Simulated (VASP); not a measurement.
# Vacuum and the quasiparticle gap of a sheet of ZrSe2, part 2 of 5

Wanted: the quasiparticle gap of a sheet of ZrSe2, and how far the repeats disturb it.

VASP 6.6.1, plane waves and PAW; the level of theory is named at each step.

So far. Step 2 (Relaxation): At PBE, with these data sets, the largest force is down to 0.0074 eV/Å. The lattice constant was typed and isn't relaxed: the sheet is stretched, by 5.8 N/m.

### 3. Ground state

This step: PBE; plane waves and PAW (Zr_sv_GW, Se_GW) (VASP 6.6.1).

The orbitals come from a self-consistent PBE run with a tight EDIFF and a narrow smearing. KPOINTS_OPT adds the bands along a path, which shows whether the mesh holds the band edges.

Contents of INCAR:

```
SYSTEM = ZrSe2
PREC = Accurate
ENCUT = 370
EDIFF = 1E-08
NELM = 100
ISMEAR = 0
SIGMA = 0.01
LREAL = .FALSE.
ALGO = Normal
GGA = PE
NBANDS = 18
LASPH = .TRUE.
LORBIT = 11
LWAVE = .TRUE.
LCHARG = .FALSE.
KPAR = 8
```

Contents of POSCAR:

```
ZrSe2
1.0
    4.3153998800      0.0000000000      0.0000000000
   -2.1576999400      3.7372459236      0.0000000000
    0.0000000000      0.0000000000     12.0000000000
Zr Se
1 2
Direct
    0.0000000000      0.0000000000      0.5000000000
    0.3333333333      0.6666666667      0.6090785233
    0.6666666667      0.3333333333      0.3909214767
```

Contents of KPOINTS:

```
Automatic mesh
0
Gamma
9 9 1
0 0 0
```

Contents of KPOINTS_OPT:

```
Line mode
12
Line-mode
Reciprocal
  0.00000000   0.00000000   0.00000000 GAMMA
  0.50000000   0.00000000   0.00000000 M

  0.50000000   0.00000000   0.00000000 M
  0.33333333   0.33333333   0.00000000 K

  0.33333333   0.33333333   0.00000000 K
  0.00000000   0.00000000   0.00000000 GAMMA

  0.00000000   0.00000000   0.00000000 GAMMA
  0.00000000   0.00000000   0.50000000 A

  0.00000000   0.00000000   0.50000000 A
  0.50000000   0.00000000   0.50000000 L

  0.50000000   0.00000000   0.50000000 L
  0.33333333   0.33333333   0.50000000 H

  0.33333333   0.33333333   0.50000000 H
  0.00000000   0.00000000   0.50000000 A

  0.50000000   0.00000000   0.50000000 L
  0.50000000   0.00000000   0.00000000 M

  0.33333333   0.33333333   0.00000000 K
  0.33333333   0.33333333   0.50000000 H
```

Potentials, in the order of the species: Zr_sv_GW and Se_GW (PBE family, release 64).

The run is started by

```bash
mpirun -np 8 vasp_std
```

The log of the run:

```text
[banner, memory and clock lines left out]
running    8 mpi-ranks, on    1 nodes
 distrk:  each k-point on    1 cores,    8 groups
 distr:  one band on    1 cores,    1 groups

 POSCAR found type information on POSCAR ZrSe
 POSCAR found :  2 types and       3 ions
 [... a notice as in an earlier step ...]

 LDA part: xc-table for (Slater+PW92), standard interpolation
 POSCAR, INCAR and KPOINTS ok, starting setup
 FFT: planning ... GRIDC
 FFT: planning ... GRID_SOFT
 FFT: planning ... GRID
 WAVECAR not read
 entering main loop
       N       E                     dE             d eps       ncg     rms          rms(c)
DAV:   1     0.161290682713E+03    0.16129E+03   -0.91189E+03   520   0.799E+02
DAV:   2    -0.965689442674E+01   -0.17095E+03   -0.16810E+03   696   0.251E+02
DAV:   3    -0.246771860883E+02   -0.15020E+02   -0.14995E+02   610   0.748E+01
DAV:   4    -0.249574667709E+02   -0.28028E+00   -0.27992E+00   694   0.136E+01
DAV:   5    -0.249629712296E+02   -0.55045E-02   -0.54997E-02   640   0.143E+00    0.759E+00
DAV:   6    -0.205484278973E+02    0.44145E+01   -0.13480E+01   634   0.161E+01    0.276E+00
DAV:   7    -0.205337801218E+02    0.14648E-01   -0.12679E+00   550   0.553E+00    0.162E+00
DAV:   8    -0.205354130480E+02   -0.16329E-02   -0.26521E-01   628   0.289E+00    0.601E-01
DAV:   9    -0.205257845001E+02    0.96285E-02   -0.16293E-01   636   0.181E+00    0.289E-01
DAV:  10    -0.205217530538E+02    0.40314E-02   -0.22893E-02   596   0.778E-01    0.682E-02
DAV:  11    -0.205218132324E+02   -0.60179E-04   -0.13144E-03   542   0.232E-01    0.272E-02
DAV:  12    -0.205218281701E+02   -0.14938E-04   -0.16595E-04   624   0.763E-02    0.208E-02
DAV:  13    -0.205218944556E+02   -0.66286E-04   -0.25357E-04   598   0.572E-02    0.138E-02
DAV:  14    -0.205219833249E+02   -0.88869E-04   -0.82141E-05   580   0.412E-02    0.911E-03
DAV:  15    -0.205220504524E+02   -0.67128E-04   -0.42661E-05   576   0.284E-02    0.305E-03
DAV:  16    -0.205220600653E+02   -0.96129E-05   -0.43327E-06   640   0.996E-03    0.102E-03
DAV:  17    -0.205220619545E+02   -0.18892E-05   -0.55729E-07   592   0.400E-03    0.642E-04
DAV:  18    -0.205220622681E+02   -0.31354E-06   -0.69262E-08   616   0.146E-03    0.229E-04
DAV:  19    -0.205220623194E+02   -0.51317E-07   -0.20267E-08   502   0.737E-04    0.118E-04
DAV:  20    -0.205220623302E+02   -0.10832E-07   -0.62102E-09   432   0.511E-04    0.379E-05
DAV:  21    -0.205220623308E+02   -0.60459E-09   -0.53660E-10   306   0.183E-04
   1 F= -.20522062E+02 E0= -.20522062E+02  d E =-.702546E-48
 Start KPOINTS_OPT (optional k-point list driver)
k-point batch [1-12\108]
       N       E                     dE             ncg
DAV:   1    -0.224871581905E+04   -0.55688E+04      512
DAV:   2    -0.435386588182E+04   -0.21052E+04      594
DAV:   3    -0.456689428799E+04   -0.21303E+03      620
DAV:   4    -0.457315904967E+04   -0.62648E+01      638
DAV:   5    -0.457330009781E+04   -0.14105E+00      648
DAV:   6    -0.457330237122E+04   -0.22734E-02      662
DAV:   7    -0.457330245089E+04   -0.79676E-04      660
DAV:   8    -0.457330245383E+04   -0.29415E-05      662
DAV:   9    -0.457330245399E+04   -0.15553E-06      610
DAV:  10    -0.457330245400E+04   -0.71077E-08      518
[...]
k-point batch [97-108\108]
       N       E                     dE             ncg
DAV:   1    -0.249788901717E+04   -0.99257E+04      528
DAV:   2    -0.443025898377E+04   -0.19324E+04      618
DAV:   3    -0.460013672715E+04   -0.16988E+03      664
DAV:   4    -0.460442083669E+04   -0.42841E+01      612
DAV:   5    -0.460446943261E+04   -0.48596E-01      614
DAV:   6    -0.460447083522E+04   -0.14026E-02      654
DAV:   7    -0.460447089820E+04   -0.62983E-04      634
DAV:   8    -0.460447090166E+04   -0.34570E-05      582
DAV:   9    -0.460447090186E+04   -0.20644E-06      554
DAV:  10    -0.460447090188E+04   -0.14884E-07      558
DAV:  11    -0.460447090188E+04   -0.12551E-08      484
 writing wavefunctions
```

Run time: 24 s. Hardware: 8 MPI ranks of Intel Xeon 6975P-C (Granite Rapids), shared host; peak memory 2.4 GiB; 3 min of CPU time.

OUTCAR, selected parts (step 3):

```text
The static configuration has the point symmetry D_3d.

 Found     12 irreducible k-points:

   k-points           NKPTS =     12   k-points in BZ     NKDIM =     12   number of bands    NBANDS=     18

   ENCUT  =  370.0 eV  27.19 Ry    5.21 a.u.   6.77  6.77 18.82*2*pi/ulx,y,z

   NELECT =      24.0000    total number of electrons

 E-fermi :  -1.8087

 k-point     1 :       0.0000    0.0000    0.0000
  band No.  band energies     occupation
    ...
      8      -4.7511      2.00000
      9      -4.7396      2.00000
     10      -2.2309      2.00000
     11      -2.2179      2.00000
     12      -2.2179      2.00000
     13      -0.9253      0.00000
     14      -0.9253      0.00000
     15      -0.0190      0.00000
     16       2.4735      0.00000
     17       2.6179      0.00000
    ...

 k-point     2 :       0.1111   -0.0000    0.0000
  band No.  band energies     occupation
    ...
      8      -4.6834      2.00000
      9      -4.6792      2.00000
     10      -2.7761      2.00000
     11      -2.4729      2.00000
     12      -2.0952      2.00000
     13      -0.7601      0.00000
     14      -0.6553      0.00000
     15       0.1599      0.00000
     16       1.9206      0.00000
     17       2.4500      0.00000
    ...

  Total       -5.8571058     -5.8571058     -0.0347810     -0.0000000     -0.0000000      0.0000000
  in kB      -48.4886041    -48.4886041     -0.2879377     -0.0000000     -0.0000000      0.0000000
  external PRESSURE =     -32.4217153 kB  Pullay stress =       0.0000000 kB

  energy-cutoff  :      370.00
  volume of cell :      193.53
      direct lattice vectors                 reciprocal lattice vectors
     4.315399880  0.000000000  0.000000000     0.231728236  0.133788359  0.000000000
    -2.157699940  3.737245924  0.000000000     0.000000000  0.267576718  0.000000000
     0.000000000  0.000000000 12.000000000     0.000000000  0.000000000  0.083333333

 POSITION                                       TOTAL-FORCE (eV/Angst)
 -----------------------------------------------------------------------------------
      0.00000      0.00000      6.00000         0.000000      0.000000      0.000000
     -0.00000      2.49150      7.30894        -0.000000      0.000000      0.005378
      2.15770      1.24575      4.69106        -0.000000      0.000000     -0.005378
 -----------------------------------------------------------------------------------
    total drift:                               -0.000000     -0.000000     -0.000000

  FREE ENERGIE OF THE ION-ELECTRON SYSTEM (eV)
  ---------------------------------------------------
  free  energy   TOTEN  =       -20.5220623308 eV

  energy  without entropy=      -20.5220623308  energy(sigma->0) =      -20.52206233

 total charge
# of ion       s       p       d       f       tot
--------------------------------------------------
    1        2.397   5.745   0.943   0.010   9.095
    2        1.441   2.333   0.017   0.000   3.791
    3        1.441   2.333   0.017   0.000   3.791
--------------------------------------------------
tot          5.279  10.411   0.978   0.010  16.678

[... 3 parts as in an earlier step ...]

[... 7 further parts left out ...]
```

This step gave:

| Quantity | Value |
| --- | --- |
| free energy (TOTEN) | -20.52 eV |
| Fermi energy | -1.809 eV |
| least gap on mesh and path | 0.9666 eV |
| least direct gap on mesh and path | 1.288 eV |

The highest empty bands on the path are converged less tightly, to about 0.1 eV. Electronic bands along the path, in eV, zero at the valence-band top; v1 is the highest filled band, c1 the lowest empty one:

| point | v4 | v3 | v2 | v1 | c1 | c2 | c3 | c4 |
| --- | --- | --- | --- | --- | --- | --- | --- | --- |
| Γ | -2.85 | -0.34 | -0.33 | -0.33 | 0.97 | 0.97 | 1.87 | 4.37 |
| M | -2.19 | -1.54 | -1.42 | -0.66 | 1.23 | 1.54 | 1.68 | 3.88 |
| K | -2.84 | -1.24 | -1.24 | -1.21 | 1.12 | 2.02 | 2.02 | 3.63 |
| Γ | -2.85 | -0.34 | -0.33 | -0.33 | 0.97 | 0.97 | 1.87 | 4.37 |
| A | -2.85 | -0.34 | -0.33 | -0.33 | 0.97 | 0.97 | 1.87 | 4.51 |
| L | -2.19 | -1.54 | -1.42 | -0.66 | 1.23 | 1.54 | 1.68 | 3.88 |
| H | -2.84 | -1.24 | -1.24 | -1.21 | 1.12 | 2.02 | 2.02 | 3.63 |
| A | -2.85 | -0.34 | -0.33 | -0.33 | 0.97 | 0.97 | 1.87 | 4.52 |
| jump to L | -2.19 | -1.54 | -1.42 | -0.66 | 1.23 | 1.54 | 1.68 | 3.88 |
| M | -2.19 | -1.54 | -1.42 | -0.66 | 1.23 | 1.54 | 1.68 | 3.88 |
| jump to K | -2.84 | -1.24 | -1.24 | -1.21 | 1.12 | 2.02 | 2.02 | 3.63 |
| H | -2.84 | -1.24 | -1.24 | -1.21 | 1.12 | 2.02 | 2.02 | 3.63 |

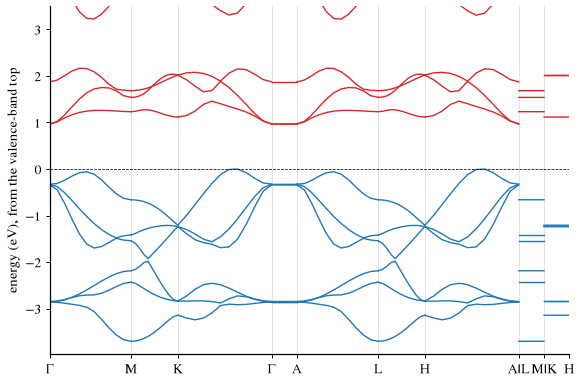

Electronic bands along the path; lines of filled and empty bands in two colours.

The cell has a gap of 0.967 eV on mesh and path; the in-plane stress times the cell height is -5.8 N/m (compression positive), so the typed lattice constant isn't this level's equilibrium. Spin-orbit coupling is left out, which can shift or reorder these edges.

### 4. Empty bands, box 12 Å

ALGO = Exact makes the empty bands from the converged ground state in one step. LOPTICS writes the k-derivatives of the orbitals (WAVEDER), which give the long-wavelength limit of the screening.

Contents of INCAR:

```
SYSTEM = ZrSe2
PREC = Accurate
ENCUT = 370
ISMEAR = 0
SIGMA = 0.01
LREAL = .FALSE.
GGA = PE
NBANDS = 376
LASPH = .TRUE.
ALGO = Exact
NELM = 1
LWAVE = .TRUE.
LCHARG = .FALSE.
LOPTICS = .TRUE.
NEDOS = 1000
CSHIFT = 0.1
```

POSCAR is that of step 3.

KPOINTS is that of step 3.

The run is started by

```bash
mpirun -np 8 vasp_std
```

The log of the run:

```text
[banner, memory and clock lines left out]
running    8 mpi-ranks, on    1 nodes
 distrk:  each k-point on    8 cores,    1 groups
 distr:  one band on    1 cores,    8 groups

 POSCAR found type information on POSCAR ZrSe
 POSCAR found :  2 types and       3 ions
 [... a notice as in an earlier step ...]

 LDA part: xc-table for (Slater+PW92), standard interpolation
 found WAVECAR, reading the header
  number of bands has changed, file:    18 present:   376
  trying to continue reading WAVECAR, but it might fail
 POSCAR, INCAR and KPOINTS ok, starting setup
 FFT: planning ... GRIDC
 FFT: planning ... GRID_SOFT
 FFT: planning ... GRID
 reading WAVECAR
 random initialization beyond band           18
 the WAVECAR file was read successfully
 initial charge from wavefunction
 entering main loop
       N       E                     dE             d eps       ncg     rms          rms(c)
DIA:   1    -0.205220623336E+02   -0.20522E+02    0.00000E+00     0   0.000E+00
   1 F= -.20522062E+02 E0= -.20522062E+02  d E =-.166817E-23
 writing wavefunctions
 optical routines
 imaginary and real dielectric function
 recalculating local potential from charge density
 direction            1
 direction            2
 direction            3
```

The job ended after 1.7 min (8 MPI ranks; peak memory 4.6 GiB).

Parts of OUTCAR (step 4):

```text
The static configuration has the point symmetry D_3d.

 Found     12 irreducible k-points:

   k-points           NKPTS =     12   k-points in BZ     NKDIM =     12   number of bands    NBANDS=    376

   NELECT =      24.0000    total number of electrons

 E-fermi :  -1.8417

 k-point     2 :       0.1111   -0.0000    0.0000
  band No.  band energies     occupation
    ...
      8      -4.6834      2.00000
      9      -4.6792      2.00000
     10      -2.7761      2.00000
     11      -2.4729      2.00000
     12      -2.0951      2.00000
     13      -0.7601      0.00000
     14      -0.6553      0.00000
     15       0.1599      0.00000
     16       1.9206      0.00000
     17       2.4500      0.00000
    ...

  Total       -5.8571375     -5.8571375     -0.0347345      0.0000000     -0.0000000      0.0000000
  in kB      -48.4888663    -48.4888663     -0.2875528      0.0000000     -0.0000000      0.0000000
  external PRESSURE =     -32.4217618 kB  Pullay stress =       0.0000000 kB

 POSITION                                       TOTAL-FORCE (eV/Angst)
 -----------------------------------------------------------------------------------
      0.00000      0.00000      6.00000         0.000000      0.000000      0.000000
     -0.00000      2.49150      7.30894         0.000000      0.000000      0.005367
      2.15770      1.24575      4.69106        -0.000000      0.000000     -0.005367
 -----------------------------------------------------------------------------------
    total drift:                                0.000000     -0.000000     -0.000000

  FREE ENERGIE OF THE ION-ELECTRON SYSTEM (eV)
  ---------------------------------------------------
  free  energy   TOTEN  =       -20.5220623336 eV

  energy  without entropy=      -20.5220623336  energy(sigma->0) =      -20.52206233

 plasma frequency squared (from intraband transitions) (eV^2)
  --------------------------------------------------------------------------------------
       0.000       0.000       0.000
       0.000       0.000       0.000
       0.000       0.000       0.000

[... 13 parts as in an earlier step ...]
```

WAVECAR now holds 376 bands for 24 electrons.

(Continued in part 3 of 5.)

[Lines on the potential files, build, host, timing and source positions are cut from VASP's logs without a mark.]

[Logs are printed without paths, hosts, clocks, repeated set-up lines and the standing remarks that a program may print on its own settings, such as how far it seeks lower states.]

[Hosts, paths, dates, database ids (printed as entryN), source tags and the programs' standing remarks are cut or masked in the printed files.]

[Pressures printed for these runs are not shown converged in the cutoff: they can be off by several GPa and have the wrong sign.]

[In band tables of VASP the shares of atoms and orbitals are scaled to a sum of 1 inside the atoms' spheres.]
